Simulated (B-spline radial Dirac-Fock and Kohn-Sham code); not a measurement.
Neutral roentgenium, P1 (6s) edge at 132.2 eV (a computed orbital energy). The calculation used first Born approximation, a Dirac–Hartree–Slater potential with a Latter tail, continuum alone (no white lines) (a B-spline radial atomic code).

Before looking at the plot, say what to expect. Its caption: The generalised oscillator strength of one subshell against momentum transfer, at the energies in the key.

At 250 eV above the edge the optical limit (small q) is 0.273 keV⁻¹; the strength rises to 5.68 keV⁻¹ at q ≈ 4.4 bohr⁻¹ (the Bethe ridge) and has dropped to half near q ≈ 5.4 bohr⁻¹. At 65 eV above the edge the optical limit is 1.09 keV⁻¹.

The result:

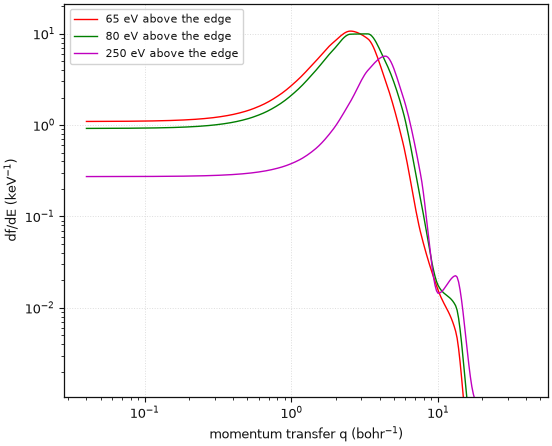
